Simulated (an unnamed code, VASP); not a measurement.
# WSe2 (2H-WSe2 monolayer) in two plane-wave programs

Wanted: the spread between two codes on one cell, functional and k mesh.

Program: the unnamed code. Level of theory: plane waves, with VASP 6.6.1 beside it; band structure at PBE with D3(BJ), band structure at PBE with D3(BJ), spin-orbit coupling and single point at PBE with D3(BJ). Results are calculated unless marked as measured.

## Step 1: Set-up

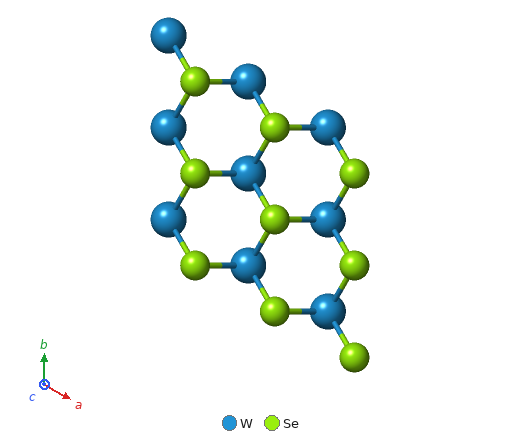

The starting structure, seen from above (tungsten blue, selenium green). 3×3×1 cells are drawn.

The cell holds 3 atoms: 1 W and 2 Se. Its edges and angles: a = 3.279 Å, b = 3.279 Å, c = 22.000 Å, α = 90.0°, β = 90.0°, γ = 120.0°. Vacuum lies along c.

## Step 2: VASP: band structure, PBE with D3(BJ)

Levels along a path test the potential and the projectors away from the mesh points.

Lines of VASP's logs that name or quote its potential files are left out.

INCAR reads:

```
SYSTEM = WSe2
PREC = Normal
ENCUT = 350
EDIFF = 1E-06
NELM = 120
ISMEAR = 0
SIGMA = 0.03
LREAL = .FALSE.
ALGO = Fast
GGA = PE
IVDW = 12
NBANDS = 15
LASPH = .TRUE.
LORBIT = 11
LWAVE = .FALSE.
LCHARG = .TRUE.
IDIPOL = 3
LDIPOL = .TRUE.
DIPOL = 0.5 0.5 0.5
LVHAR = .TRUE.
LVACPOTAV = .TRUE.
NEDOS = 1500
LELF = .TRUE.
```

POSCAR reads:

```
WSe2
1.0
    3.2786754056      0.0000000000      0.0000000000
   -1.6393377028      2.8394161920      0.0000000000
    0.0000000000      0.0000000000     22.0000000000
W Se
1 2
Direct
    0.3333333333      0.6666666667      0.5000000000
    0.6666666667      0.3333333333      0.4233974750
    0.6666666667      0.3333333333      0.5766025250
```

KPOINTS reads:

```
Automatic mesh
0
Gamma
12 12 1
0 0 0
```

KPOINTS_OPT reads:

```
Line mode
14
Line-mode
Reciprocal
  0.00000000   0.00000000   0.00000000 GAMMA
  0.50000000   0.00000000   0.00000000 M

  0.50000000   0.00000000   0.00000000 M
  0.33333333   0.33333333   0.00000000 K

  0.33333333   0.33333333   0.00000000 K
  0.00000000   0.00000000   0.00000000 GAMMA
```

The projector-augmented-wave data sets are W and Se (PBE family, release 64).

On the command line:

```console
> mpirun -np 4 vasp_std
```

Numbers of over 12 decimals in the logs are rounded to 6 here.

What it wrote:

```text
[banner, memory and clock lines left out]
running    4 mpi-ranks, on    1 nodes
 distrk:  each k-point on    4 cores,    1 groups
 distr:  one band on    1 cores,    4 groups

 POSCAR found type information on POSCAR W Se
 POSCAR found :  2 types and       3 ions
 LDA part: xc-table for (Slater+PW92), standard interpolation
|                                                                             |
|           W    W    AA    RRRRR   N    N  II  N    N   GGGG   !!!           |
|           W    W   A  A   R    R  NN   N  II  NN   N  G    G  !!!           |
|           W    W  A    A  R    R  N N  N  II  N N  N  G       !!!           |
|           W WW W  AAAAAA  RRRRR   N  N N  II  N  N N  G  GGG   !            |
|           WW  WW  A    A  R   R   N   NN  II  N   NN  G    G                |
|           W    W  A    A  R    R  N    N  II  N    N   GGGG   !!!           |
|                                                                             |
|     The number of bands has been changed from the values supplied in        |
|     The orbitals not found in the WAVECAR file will be initialized with     |
|     random numbers, which is usually adequate. For correlated               |
|     calculations, however, you should redo the groundstate calculation.     |
|     I found NBANDS = 15. Now, NBANDS = 16.                                  |
|                                                                             |

 POSCAR, INCAR and KPOINTS ok, starting setup
 FFT: planning ... GRIDC
 FFT: planning ... GRID_SOFT
 FFT: planning ... GRID
 WAVECAR not read
 entering main loop
       N       E                     dE             d eps       ncg     rms          rms(c)
DAV:   1     0.102205007945E+03    0.10221E+03   -0.49362E+03   608   0.606E+02
DAV:   2    -0.111487286186E+02   -0.11335E+03   -0.10431E+03   872   0.145E+02
DAV:   3    -0.224976186920E+02   -0.11349E+02   -0.11239E+02   872   0.549E+01
DAV:   4    -0.226941366368E+02   -0.19652E+00   -0.19588E+00   720   0.877E+00
DAV:   5    -0.226976944165E+02   -0.35578E-02   -0.35571E-02   864   0.104E+00    0.224E+01
RMM:   6    -0.218788920534E+02    0.81880E+00   -0.18206E+00   680   0.668E+00    0.816E+00
RMM:   7    -0.216968656692E+02    0.18203E+00   -0.54325E-01   683   0.427E+00    0.562E+00
RMM:   8    -0.216640232928E+02    0.32842E-01   -0.29216E-01   730   0.296E+00    0.949E-01
RMM:   9    -0.216604796366E+02    0.35437E-02   -0.33889E-02   718   0.161E+00    0.120E+00
RMM:  10    -0.216604502472E+02    0.29389E-04   -0.74017E-03   746   0.374E-01    0.963E-01
RMM:  11    -0.216601756734E+02    0.27457E-03   -0.19875E-03   766   0.233E-01    0.482E-01
RMM:  12    -0.216600269471E+02    0.14873E-03   -0.51656E-04   766   0.117E-01    0.221E-01
RMM:  13    -0.216601202655E+02   -0.93318E-04   -0.17199E-04   781   0.611E-02    0.725E-02
RMM:  14    -0.216605207162E+02   -0.40045E-03   -0.14002E-04   770   0.539E-02    0.787E-02
RMM:  15    -0.216605928405E+02   -0.72124E-04   -0.28733E-05   791   0.229E-02    0.783E-02
RMM:  16    -0.216607034853E+02   -0.11064E-03   -0.12844E-05   734   0.151E-02    0.259E-02
RMM:  17    -0.216607413984E+02   -0.37913E-04   -0.34150E-06   630   0.832E-03    0.167E-02
RMM:  18    -0.216607706287E+02   -0.29230E-04   -0.19335E-06   626   0.518E-03    0.351E-03
RMM:  19    -0.216607723212E+02   -0.16925E-05   -0.36641E-07   487   0.250E-03    0.273E-03
RMM:  20    -0.216607741278E+02   -0.18066E-05   -0.11826E-07   432   0.168E-03    0.418E-03
RMM:  21    -0.216607745496E+02   -0.42180E-06   -0.31380E-08   318   0.115E-03
|                                                                             |
|           W    W    AA    RRRRR   N    N  II  N    N   GGGG   !!!           |
|           W    W   A  A   R    R  NN   N  II  NN   N  G    G  !!!           |
|           W    W  A    A  R    R  N N  N  II  N N  N  G       !!!           |
|           W WW W  AAAAAA  RRRRR   N  N N  II  N  N N  G  GGG   !            |
|           WW  WW  A    A  R   R   N   NN  II  N   NN  G    G                |
|           W    W  A    A  R    R  N    N  II  N    N   GGGG   !!!           |
|                                                                             |
|     Did not find any points to average over, which means that no vacuum     |
|     field-free region was found. Please increase the size of  your cell     |
|     in the dimension of the dipole correction to obtain accurate            |
|     workfunction values.                                                    |
|                                                                             |

   1 F= -.22677603E+02 E0= -.22677603E+02  d E =-.234426E-11
 Start KPOINTS_OPT (optional k-point list driver)
k-point batch [1-19\42]
       N       E                     dE             ncg
DAV:   1    -0.260388994380E+03   -0.61906E+04      616
DAV:   2    -0.228596617841E+04   -0.20256E+04      904
DAV:   3    -0.248948033580E+04   -0.20351E+03      840
DAV:   4    -0.249305072724E+04   -0.35704E+01      696
DAV:   5    -0.249312106203E+04   -0.70335E-01      800
DAV:   6    -0.249312355415E+04   -0.24921E-02      784
DAV:   7    -0.249312366471E+04   -0.11056E-03      872
DAV:   8    -0.249312366719E+04   -0.24789E-05      672
DAV:   9    -0.249312366736E+04   -0.17239E-06      592
[...]
k-point batch [39-42\42]
       N       E                     dE             ncg
DAV:   1     0.702802010221E+04   -0.17550E+03      128
DAV:   2     0.666996164860E+04   -0.35806E+03      176
DAV:   3     0.662433562031E+04   -0.45626E+02      176
DAV:   4     0.662325579076E+04   -0.10798E+01      160
DAV:   5     0.662323401261E+04   -0.21778E-01      160
DAV:   6     0.662323325517E+04   -0.75744E-03      144
DAV:   7     0.662323323607E+04   -0.19103E-04      192
DAV:   8     0.662323323494E+04   -0.11311E-05      120
DAV:   9     0.662323323486E+04   -0.74634E-07      136
```

Hardware: 4 MPI ranks of Intel Xeon 6975P-C (Granite Rapids), shared host.

OUTCAR, selected parts (step 2):

```text
ion  position               nearest neighbor table
   1  0.333  0.667  0.500-   2 2.53   3 2.53   2 2.53   3 2.53   2 2.53   3 2.53
   2  0.667  0.333  0.423-   1 2.53   1 2.53   1 2.53
   3  0.667  0.333  0.577-   1 2.53   1 2.53   1 2.53

  LATTYP: Found a hexagonal cell.
 ALAT       =     3.2786754056
 C/A-ratio  =     6.7100268488

 Subroutine GETGRP returns: Found 12 space group operations
 (whereof 12 operations were pure point group operations)

The static configuration has the point symmetry D_3h.

 Found     19 irreducible k-points:

   k-points           NKPTS =     19   k-points in BZ     NKDIM =     19   number of bands    NBANDS=     16

   dimension x,y,z NGX =    16 NGY =   16 NGZ =  108
   dimension x,y,z NGXF=    32 NGYF=   32 NGZF=  216

   ENCUT  =  350.0 eV  25.72 Ry    5.07 a.u.   5.00  5.00 33.56*2*pi/ulx,y,z

   NELECT =      18.0000    total number of electrons

 k-points in reciprocal lattice and weights: Automatic mesh
   0.00000000  0.00000000  0.00000000       0.007
   0.08333333 -0.00000000  0.00000000       0.042
   0.16666667  0.00000000  0.00000000       0.042
   0.25000000  0.00000000  0.00000000       0.042
   0.33333333  0.00000000  0.00000000       0.042
   0.41666667  0.00000000  0.00000000       0.042
   0.50000000  0.00000000  0.00000000       0.021
   0.08333333  0.08333333  0.00000000       0.042
   0.16666667  0.08333333  0.00000000       0.083
[...]
0.33333333  0.25000000  0.00000000       0.083
   0.33333333  0.33333333  0.00000000       0.014

 dipolmoment           0.000000      0.000000      0.000000 electrons x Angstroem

 average (electrostatic) potential at core
       1 -47.8075       2 -60.3246       3 -60.3246

 E-fermi :  -1.9424

 k-point     1 :       0.0000    0.0000    0.0000
  band No.  band energies     occupation
    ...
      5      -4.3621      2.00000
      6      -4.3392      2.00000
      7      -3.2247      2.00000
      8      -3.2247      2.00000
      9      -2.5216      2.00000
     10       0.9490      0.00000
     11       0.9490      0.00000
     12       1.1003      0.00000
     13       1.1003      0.00000
     14       2.2084      0.00000
    ...

 k-point     2 :       0.0833   -0.0000    0.0000
  band No.  band energies     occupation
    ...
      5      -4.5545      2.00000
      6      -4.2587      2.00000
      7      -3.4045      2.00000
      8      -3.2127      2.00000
      9      -2.5437      2.00000
     10       0.6286      0.00000
     11       0.6976      0.00000
     12       0.9617      0.00000
     13       1.1276      0.00000
     14       2.5139      0.00000
    ...

 k-point     3 :       0.1667    0.0000    0.0000
  band No.  band energies     occupation
    ...
      5      -5.0562      2.00000
      6      -3.9723      2.00000
      7      -3.8248      2.00000
      8      -3.3967      2.00000
      9      -2.6957      2.00000
     10       0.0111      0.00000
     11       0.4895      0.00000
     12       0.6496      0.00000
     13       1.5235      0.00000
     14       2.9586      0.00000
    ...

 Edisp (eV)   -1.01683

  Total       0.00022     0.00022    -0.09779     0.00000     0.00000    -0.00000
  in kB       0.00171     0.00171    -0.76502     0.00000     0.00000    -0.00000
  external pressure =       -0.25 kB  Pullay stress =        0.00 kB

  energy-cutoff  :      350.00
  volume of cell :      204.81
      direct lattice vectors                 reciprocal lattice vectors
     3.278675406  0.000000000  0.000000000     0.305001220  0.176092537  0.000000000
    -1.639337703  2.839416192  0.000000000     0.000000000  0.352185073  0.000000000
     0.000000000  0.000000000 22.000000000     0.000000000  0.000000000  0.045454545

 POSITION                                       TOTAL-FORCE (eV/Angst)
 -----------------------------------------------------------------------------------
     -0.00000      1.89294     11.00000         0.000000      0.000000      0.000000
      1.63934      0.94647      9.31474        -0.000000     -0.000000      0.008614
      1.63934      0.94647     12.68526        -0.000000      0.000000     -0.008614
 -----------------------------------------------------------------------------------
    total drift:                                0.000001     -0.000001      0.000000

  FREE ENERGIE OF THE ION-ELECTRON SYSTEM (eV)
  ---------------------------------------------------
  free  energy   TOTEN  =       -22.6776034554 eV

  energy  without entropy=      -22.6776034554  energy(sigma->0) =      -22.67760346

 vacuum level on the upper side and lower side of the slab         2.989         2.989

 total charge
# of ion       s       p       d       tot
------------------------------------------
    1        0.537   0.624   4.200   5.361
    2        1.475   2.352   0.068   3.895
    3        1.475   2.352   0.068   3.895
--------------------------------------------------
tot          3.487   5.327   4.336  13.150

[... 3 further parts left out ...]
```

[end of part 1 of 3]

[Lines on the potential files, build, host, timing and source positions are cut from VASP's logs without a mark.]

[Logs are printed without paths, hosts, clocks, repeated set-up lines and the standing remarks that a program may print on its own settings, such as how far it seeks lower states.]

[Hosts, paths, dates, database ids (printed as entryN), source tags and the programs' standing remarks are cut or masked in the printed files.]
